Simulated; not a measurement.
**Y7ScCo12: melt and quench**

The task, for Y7ScCo12: make an amorphous cell by melting and quenching in short dynamics.

All numbers below are computed with an electronic-structure code (DFT PBE, scalar-relativistic, plane waves, PAW).

**1. The structure to begin with**

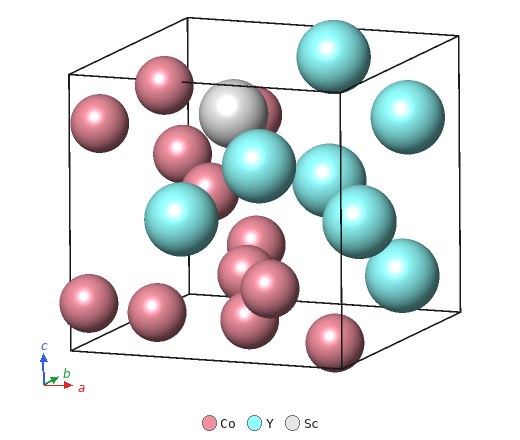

The starting structure, seen slightly off an axis (cobalt pink, yttrium teal, scandium white). Each atom of the cell is drawn once.

12 Co, 7 Y, 1 Sc were thrown into a skewed cell at random, at 0.96 times a reference volume of the solid, and pushed apart as soft spheres.

Coordinates:

```
Co Y Sc
1.0
     7.34812   -0.02106    0.08810
    -0.02106    7.31266   -0.05557
     0.08810   -0.05557    7.01739
Co Y Sc
12 7 1
Direct
  0.04533 0.08722 0.78478
  0.03603 0.00801 0.14974
  0.71120 0.99201 0.24994
  0.53773 0.21539 0.08050
  0.40586 0.49406 0.17935
  0.31235 0.02355 0.95356
  0.84186 0.23739 0.01247
  0.30255 0.81028 0.21338
  0.15816 0.30216 0.06429
  0.28697 0.82372 0.68004
  0.23310 0.58297 0.44767
  0.99680 0.89296 0.50485
  0.97474 0.55909 0.77162
  0.30905 0.16761 0.43890
  0.92224 0.62433 0.18133
  0.63902 0.07115 0.67299
  0.90590 0.30469 0.44104
  0.62149 0.74446 0.92826
  0.64201 0.65475 0.50041
  0.39203 0.42281 0.77349
```

**2. Langevin stage at 2580 K**

The cutoff is lowered while the worst contacts of the packing are taken out. One k point, a Fermi-Dirac width of 0.222 eV and a fixed cell.

Contents of input.yaml:

```yaml
crystal:
  lattice:
    - [7.348123, -0.02106, 0.088099]
    - [-0.02106, 7.312657, -0.055572]
    - [0.088099, -0.055572, 7.017387]
  atoms:
    - { symbol: Co, position: [0.0453253359, 0.0872172657, 0.7847802981] }
    - { symbol: Co, position: [0.0360335288, 0.0080071603, 0.1497363447] }
    - { symbol: Co, position: [0.7111969065, 0.9920079214, 0.2499380876] }
    - { symbol: Co, position: [0.5377277287, 0.2153889491, 0.0805018632] }
    - { symbol: Co, position: [0.405856959, 0.49406371, 0.1793542038] }
    - { symbol: Co, position: [0.3123534525, 0.0235451309, 0.9535561757] }
    - { symbol: Co, position: [0.8418639459, 0.2373868337, 0.0124726684] }
    - { symbol: Co, position: [0.3025523026, 0.8102755902, 0.2133825581] }
    - { symbol: Co, position: [0.1581586161, 0.3021648318, 0.0642946332] }
    - { symbol: Co, position: [0.2869698384, 0.8237187262, 0.6800353552] }
    - { symbol: Co, position: [0.2330999985, 0.5829691376, 0.447665696] }
    - { symbol: Co, position: [0.996802984, 0.8929613294, 0.5048539249] }
    - { symbol: "Y", position: [0.9747352211, 0.5590871218, 0.7716219641] }
    - { symbol: "Y", position: [0.3090478802, 0.1676053217, 0.4389034453] }
    - { symbol: "Y", position: [0.9222352793, 0.6243334636, 0.1813276406] }
    - { symbol: "Y", position: [0.6390242959, 0.0711467791, 0.6729906545] }
    - { symbol: "Y", position: [0.9059022574, 0.3046938352, 0.441041701] }
    - { symbol: "Y", position: [0.6214944035, 0.7444600181, 0.9282565558] }
    - { symbol: "Y", position: [0.6420056506, 0.6547538574, 0.5004063408] }
    - { symbol: Sc, position: [0.3920286099, 0.4228070748, 0.7734874049] }
  symmetry: { detect: false }
basis:
  ecutwfc: 320
kpoints:
  mp_grid: { grid: [1, 1, 1], shift: [0.25, 0.25, 0.25] }
hamiltonian:
  xc: pbe
scf:
  occupations: { method: fermi_dirac, width: 0.2223 }
  lower_state_search: "off"
  convergence: { dr2_threshold: 1.0e-06 }
output:
  forces: true
  stress: true
md:
  timestep: 3.0
  n_steps: 24
  ensemble: nvt_langevin
  friction: 0.03
  temperature: 2580.0
  initial_velocities: maxwell_boltzmann
  seed: 40677
```

Launch:

```sh
$ dft run input.yaml --threads 2 --pin off --max-ram 5120MiB --backend cpu --events-out ev --progress --plain --runs-dir out
```

The log of the run, cut to the lines that bear on the results:

```text
Warning: basis.ecutwfc = 320 eV is below the records' recommended 420 eV, and the density's cutoff is lower with it unless basis.ecutrho_ratio is high enough to keep the records' density cutoff: compare with a run at a higher cutoff
Warning: scf.convergence.dr2_threshold = 1e-6 eV is looser than this run's default, which is 1e-7 eV or tighter. The error in the forces grows as the threshold's square root, so leave the key out unless less accurate forces are enough
Warning: output.stress: scf.convergence.dr2_threshold = 1e-6 eV is looser than the 2e-9 eV advised for a printed stress (1e-10 eV for each atom of the cell: 20). What an SCF threshold leaves in a stress goes as its square root, and in the free energy as the threshold itself, and one [...]
Warning: RAYON_NUM_THREADS=2 ignored (pool sized by the plan → 2); use --threads N
band count auto-derived: 189 (N_el = 292.0; filled up to band 146; 176 by the electrons, moments and atoms)
[...]
Pseudopotentials: kind: paw
Pseudopotential: Co, paw, valence charge 17, recommended cutoff 420 eV (normal), Co.paw
Pseudopotential: Y, paw, valence charge 11, recommended cutoff 420 eV (normal), Y.paw
Pseudopotential: Sc, paw, valence charge 11, recommended cutoff 420 eV (normal), Sc.paw
Functional definition: PBE
[...]
Crystal: 20 atoms, lattice volume = 376.992 Å³
Basis set: ecut = 320 eV, 4887 PW (Γ), exchange–correlation on 90×90×90 points (8 copies of the dense FFT grid, shifted against one another)
Bands: 189, of which v1, the nominal top of the filled ones, is band 146 counted from 1 (145 counted from 0)
Symmetry: 1 space group operations
k-points: 1
[...]
SCF iter   1: F=—  HF=-90582.212699 eV  |F-HF|=—  |Δ(HF+E_count)|=         —  Δρ=1.62e-2  dr2=1.04e0  ethr=1.77e-3  ⟨swp⟩=6.0  Hψ=617  notcnv=0
[...]
md step     0: t =     0.00 fs  T =  2451.0 K  F+E_penalty+E_count = -90582.12350216 eV  E_kin = 6.336325 eV  P_inst = -2.6309 GPa  (9 SCF iters)
[...]
SCF iter   1: F=—  HF=-90582.206282 eV  |F-HF|=—  |Δ(HF+E_count)|=         —  Δρ=7.94e-3  dr2=3.32e-1  ethr=1.11e-4  ⟨swp⟩=1.0  Hψ=788  notcnv=0
```

**3. The output, continued: Langevin dynamics at 2580 K from a random packing**

The log, continued, cut to the lines that bear on the results:

```text
[...]
SCF iter   2: F=—  HF=-90582.194860 eV  |F-HF|=—  |Δ(HF+E_count)|=   1.14e-2  Δρ=3.87e-3  dr2=1.00e-1  ethr=1.11e-4  ⟨swp⟩=1.0  Hψ=189  notcnv=0
[...]
md step     1: t =     3.00 fs  T =  2414.6 K  F+E_penalty+E_count = -90582.18818413 eV  E_kin = 6.242210 eV  P_inst = -2.7293 GPa  (7 SCF iters)
[...]
md step     7: t =    21.00 fs  T =  3230.4 K  F+E_penalty+E_count = -90582.12489877 eV  E_kin = 8.351177 eV  P_inst = -0.8449 GPa  (6 SCF iters)
[...]
md step    13: t =    39.00 fs  T =  1806.8 K  F+E_penalty+E_count = -90581.11790296 eV  E_kin = 4.670977 eV  P_inst = 0.6520 GPa  (6 SCF iters)
[...]
md step    19: t =    57.00 fs  T =  1764.0 K  F+E_penalty+E_count = -90580.38069725 eV  E_kin = 4.560314 eV  P_inst = 1.4058 GPa  (6 SCF iters)
[...]
SCF converged after 8 iterations
Free energy (F): -90580.285695 eV
[...]
E sigma→0 (E₀):  -90577.654829 eV
Entropy (-TS):   -5.261731 eV (-263.087 meV/atom)
Fermi energy:    12.414049 eV
[...]
--- Forces (eV/Å), atoms counted from 1 ---
  atom   1  Co    -0.07781607     1.14403447     0.44925291
  atom   2  Co     1.25530323     0.13467900    -0.20951003
  atom   3  Co    -1.34500373    -0.18556825     0.46060321
  atom   4  Co     1.18366985    -0.27929742    -0.44794667
  atom   5  Co    -0.71963233    -0.69402892     0.75703795
  atom   6  Co    -0.51603598     0.63848086     0.62380393
  atom   7  Co     0.39112594     0.56824394     0.48192469
  atom   8  Co    -0.25732801    -0.39505415    -0.16762417
[...]
--- Stress (GPa, compression-positive) ---
       -0.019328      -2.703150      -1.196914
       -2.703152      -0.781843       1.557331
       -1.196915       1.557331       2.149751
  P = ⅓ Tr σ = 0.4495 GPa (4.495 kbar)
--- MD trajectory: 24 steps, t = 0.0 → 72.0 fs ---
  final state: T = 2230.3 K   F+E_penalty+E_count = -90580.28569462 eV   E_kin = 5.765746 eV
```

It took 1.8 min on 2 threads of Intel Xeon Platinum 8375C at 2.90GHz (Ice Lake), shared host; peak memory 0.68 GiB.

**4. Frames and traces**

The trajectory, every 2 steps (energies from step 0); msd is the mean square displacement from the start, the centre of mass held:

```
time (fs)  T (K)  potential energy change (meV/atom)  pressure (GPa)  msd Y (Å²)  msd Sc (Å²)  msd Co (Å²)
      0.0   2451                                 0.0            -2.6       0.000        0.000        0.000
      6.0   1914                                -5.1            -3.1       0.002        0.004        0.003
     12.0   2852                                -5.8            -2.1       0.009        0.015        0.011
     18.0   3177                                -2.4            -1.3       0.023        0.025        0.026
     24.0   3683                                 5.3            -0.1       0.045        0.032        0.046
     30.0   3036                                21.6             0.5       0.076        0.049        0.067
     36.0   1970                                42.6             0.5       0.108        0.073        0.087
     42.0   1895                                58.0             0.9       0.131        0.102        0.104
     48.0   1599                                69.9             1.1       0.149        0.133        0.117
     54.0   1973                                82.6             1.5       0.163        0.169        0.128
     60.0   1918                                89.0             1.6       0.180        0.179        0.141
     66.0   2042                                90.4             1.9       0.196        0.180        0.152
     72.0   2230                                91.9             2.1       0.210        0.180        0.164
```

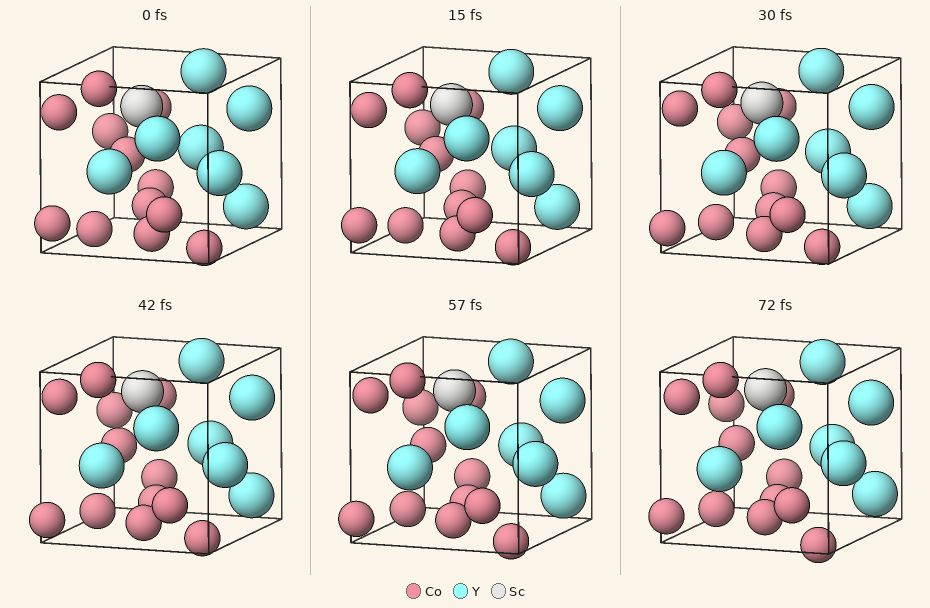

Six frames of the run, seen slightly off an axis. Each atom of the cell is drawn once. Atoms are followed across the cell's faces.

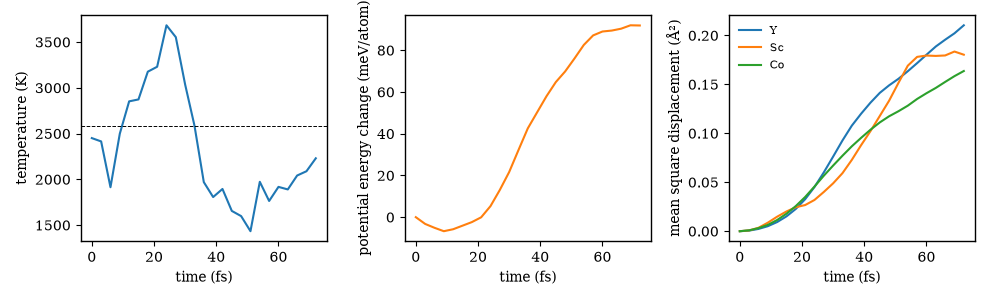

Time series of the run, each on its own scale. The dashed line is the set temperature.

**5. Langevin stage at 2580 K**

One k point, a Fermi-Dirac width of 0.222 eV and a fixed cell.

Contents of input.yaml:

```yaml
crystal:
  lattice:
    - [7.348123, -0.02106, 0.088099]
    - [-0.02106, 7.312657, -0.055572]
    - [0.088099, -0.055572, 7.017387]
  atoms:
    - { symbol: Co, position: [0.0608148044, 0.0898401002, 0.8171763879] }
    - { symbol: Co, position: [0.0031775246, 0.0026198098, 0.1323259433] }
    - { symbol: Co, position: [0.7317986833, 0.0500063399, 0.2346111092] }
    - { symbol: Co, position: [0.4944119991, 0.2225046262, 0.1140963913] }
    - { symbol: Co, position: [0.4314276153, 0.5387343656, 0.1333199753] }
    - { symbol: Co, position: [0.3259901286, 0.015976621, 0.9482276714] }
    - { symbol: Co, position: [0.8058421605, 0.238542762, 0.9683386225] }
    - { symbol: Co, position: [0.3455775047, 0.8289172278, 0.2158238487] }
    - { symbol: Co, position: [0.1733531923, 0.2956332094, 0.1263190611] }
    - { symbol: Co, position: [0.3028767975, 0.8287091186, 0.6919649115] }
    - { symbol: Co, position: [0.1734109948, 0.5773770933, 0.4521900983] }
    - { symbol: Co, position: [0.9599921562, 0.9275308549, 0.5962408161] }
    - { symbol: "Y", position: [0.9870309335, 0.5557011204, 0.7486327351] }
    - { symbol: "Y", position: [0.2703914912, 0.1210824417, 0.4019019434] }
    - { symbol: "Y", position: [0.9766580254, 0.6229228428, 0.1999478349] }
    - { symbol: "Y", position: [0.627811573, 0.1243662643, 0.6715414147] }
    - { symbol: "Y", position: [0.9437311308, 0.2732556679, 0.4488955671] }
    - { symbol: "Y", position: [0.6020408436, 0.7764159295, 0.915589992] }
    - { symbol: "Y", position: [0.6718632371, 0.7432599187, 0.4303314867] }
    - { symbol: Sc, position: [0.4213594596, 0.4091763203, 0.8175581531] }
  symmetry: { detect: false }
basis:
  ecutwfc: 420
kpoints:
  mp_grid: { grid: [1, 1, 1], shift: [0.25, 0.25, 0.25] }
hamiltonian:
  xc: pbe
scf:
  occupations: { method: fermi_dirac, width: 0.2223 }
  lower_state_search: "off"
  convergence: { dr2_threshold: 1.0e-06 }
output:
  forces: true
  stress: true
md:
  timestep: 3.0
  n_steps: 45
  ensemble: nvt_langevin
  friction: 0.03
  temperature: 2580.0
  initial_velocities: maxwell_boltzmann
  seed: 40678
```

Launch:

```sh
$ dft run input.yaml --threads 2 --pin off --max-ram 5120MiB --backend cpu --events-out ev --progress --plain --runs-dir out
```

The log of the run, cut to the lines that bear on the results:

```text
Warning: scf.convergence.dr2_threshold = 1e-6 eV is looser than this run's default, which is 1e-7 eV or tighter. The error in the forces grows as the threshold's square root, so leave the key out unless less accurate forces are enough
Warning: output.stress: scf.convergence.dr2_threshold = 1e-6 eV is looser than the 2e-9 eV advised for a printed stress (1e-10 eV for each atom of the cell: 20). What an SCF threshold leaves in a stress goes as its square root, and in the free energy as the threshold itself, and one [...]
Warning: RAYON_NUM_THREADS=2 ignored (pool sized by the plan → 2); use --threads N
band count auto-derived: 184 (N_el = 292.0; filled up to band 146; 176 by the electrons, moments and atoms)
[...]
[... 5 set-up lines as earlier in the session ...]
[...]
Crystal: 20 atoms, lattice volume = 376.992 Å³
Basis set: ecut = 420 eV, 7373 PW (Γ), exchange–correlation on 100×100×96 points (8 copies of the dense FFT grid, shifted against one another)
Bands: 184, of which v1, the nominal top of the filled ones, is band 146 counted from 1 (145 counted from 0)
[... 1 set-up line as earlier in the session ...]
k-points: 1
[...]
SCF iter   1: F=—  HF=-90583.058141 eV  |F-HF|=—  |Δ(HF+E_count)|=         —  Δρ=1.47e-2  dr2=7.70e-1  ethr=1.77e-3  ⟨swp⟩=5.0  Hψ=637  notcnv=0
[...]
md step     0: t =     0.00 fs  T =  2451.0 K  F+E_penalty+E_count = -90583.01863200 eV  E_kin = 6.336325 eV  P_inst = 1.9594 GPa  (9 SCF iters)
[...]
md step     1: t =     3.00 fs  T =  2256.6 K  F+E_penalty+E_count = -90582.98420692 eV  E_kin = 5.833755 eV  P_inst = 1.9152 GPa  (8 SCF iters)
[...]
SCF iter   4: F=—  HF=-90582.973363 eV  |F-HF|=—  |Δ(HF+E_count)|=   2.13e-4  Δρ=3.02e-4  dr2=3.23e-4  ethr=1.41e-6  ⟨swp⟩=1.0  Hψ=184  notcnv=0
```

**6. The log goes on: Langevin dynamics at 2580 K from the last frame before**

Output, continued, cut to the lines that bear on the results:

```text
SCF iter   5: F=—  HF=-90582.972156 eV  |F-HF|=—  |Δ(HF+E_count)|=   1.21e-3  Δρ=1.13e-4  dr2=4.37e-5  ethr=1.11e-7  ⟨swp⟩=1.0  Hψ=184  notcnv=0
[...]
md step     2: t =     6.00 fs  T =  1646.9 K  F+E_penalty+E_count = -90582.97214994 eV  E_kin = 4.257633 eV  P_inst = 1.5375 GPa  (8 SCF iters)
[...]
md step    13: t =    39.00 fs  T =  2615.7 K  F+E_penalty+E_count = -90582.97166047 eV  E_kin = 6.762203 eV  P_inst = 3.0898 GPa  (6 SCF iters)
[...]
md step    24: t =    72.00 fs  T =  2341.2 K  F+E_penalty+E_count = -90583.01130928 eV  E_kin = 6.052558 eV  P_inst = 2.6274 GPa  (6 SCF iters)
[...]
md step    35: t =   105.00 fs  T =  2149.1 K  F+E_penalty+E_count = -90582.94996387 eV  E_kin = 5.555800 eV  P_inst = 2.9507 GPa  (6 SCF iters)
[...]
md step    44: t =   132.00 fs  T =  2790.5 K  F+E_penalty+E_count = -90582.11715743 eV  E_kin = 7.214076 eV  P_inst = 4.6808 GPa  (7 SCF iters)
[...]
SCF converged after 8 iterations
Free energy (F): -90582.291069 eV
[...]
E sigma→0 (E₀):  -90579.765042 eV
Entropy (-TS):   -5.052054 eV (-252.603 meV/atom)
Fermi energy:    12.426807 eV
[...]
--- Forces (eV/Å), atoms counted from 1 ---
  atom   1  Co     0.62663908    -0.33071636    -1.24948379
  atom   2  Co     0.19272734     0.29308465    -0.03325866
  atom   3  Co    -0.53060170    -0.58337143     0.00605789
  atom   4  Co     0.44541679    -0.05222784    -0.55426743
  atom   5  Co     0.59900889    -0.12309769     0.21614450
  atom   6  Co    -0.27881601    -0.08678166    -0.60607328
  atom   7  Co    -3.98027019     0.43609248    -0.97155756
  atom   8  Co     0.35525849    -1.00689671    -0.54234607
[...]
--- Stress (GPa, compression-positive) ---
        3.179635      -2.472620      -1.679833
       -2.472614       2.780059       0.930958
       -1.679832       0.930955       1.345622
  P = ⅓ Tr σ = 2.4351 GPa (24.351 kbar)
--- MD trajectory: 45 steps, t = 0.0 → 135.0 fs ---
  final state: T = 3059.1 K   F+E_penalty+E_count = -90582.29106872 eV   E_kin = 7.908295 eV
```

Wall time 4.3 min (2 threads of Intel Xeon Platinum 8375C at 2.90GHz (Ice Lake), shared host); peak memory 0.82 GiB.

**7. The trajectory**

One step in 4; energies are changes from step 0; msd is the mean square displacement from the start, the centre of mass held:

```
time (fs)  T (K)  potential energy change (meV/atom)  pressure (GPa)  msd Co (Å²)  msd Y (Å²)  msd Sc (Å²)
      0.0   2451                                 0.0             2.0        0.000       0.000        0.000
     12.0   1510                                 3.4             1.6        0.007       0.007        0.030
     24.0   1600                                15.1             2.3        0.020       0.025        0.065
     36.0   2483                                 9.4             3.1        0.043       0.045        0.091
     48.0   2958                                -9.3             2.9        0.083       0.064        0.165
     60.0   2729                                 5.9             2.8        0.154       0.078        0.176
     72.0   2341                                 0.4             2.6        0.226       0.094        0.107
     84.0   1809                                -8.9             2.2        0.272       0.116        0.094
     96.0   2745                                -7.1             3.2        0.319       0.136        0.113
    108.0   2276                                 2.5             3.0        0.356       0.172        0.130
    120.0   3021                                28.4             4.7        0.400       0.198        0.125
    132.0   2791                                45.1             4.7        0.438       0.226        0.077
    135.0   3059                                36.4             4.7        0.447       0.232        0.065
```

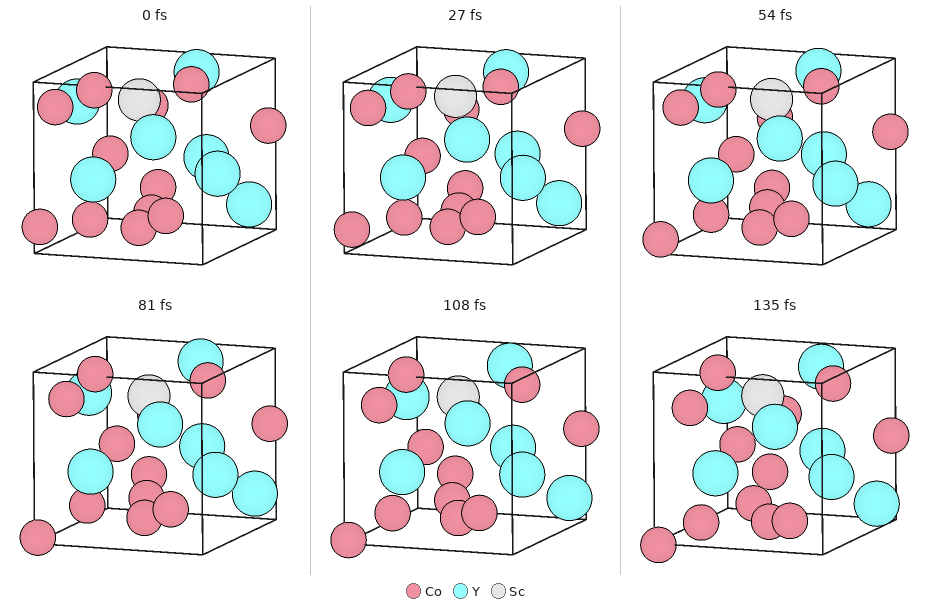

Six frames of the run, seen slightly off an axis. Each atom of the cell is drawn once. Atoms are followed across the cell's faces.

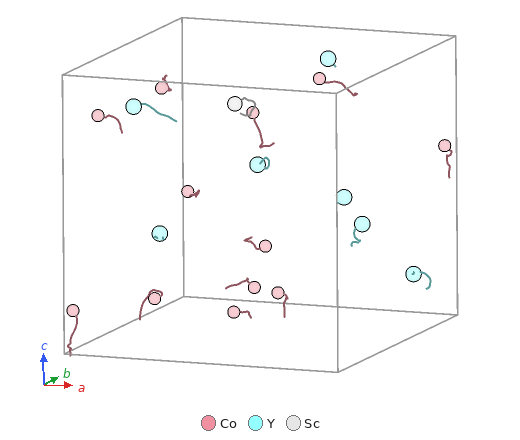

The track of every atom over the whole run, drawn from its starting place (pale balls).

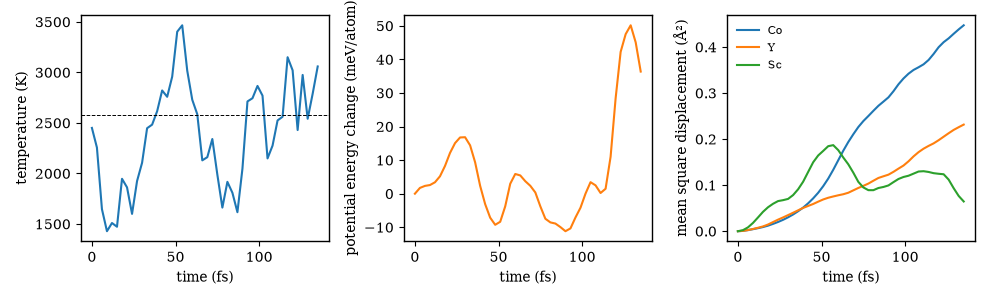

Traces against time; each panel has its own scale. The dashed line is the set temperature.

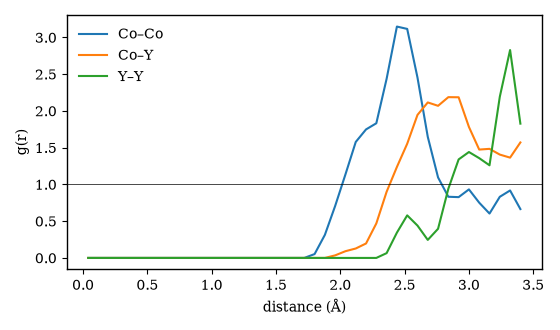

Pair distribution functions over the second half of the run, in bins of 0.08 Å, lightly smoothed, out to 3.5 Å.

First peaks of g(r) (not always the tallest), and, where a minimum follows, the mean number of second-named atoms round a first-named one up to the next minimum:

```
 pair  peak (Å)  height  minimum (Å)  neighbours
Co–Co      2.44     3.1         3.16         4.6
 Co–Y      2.68     2.1            -           -
```

[end of part 1 of 2]
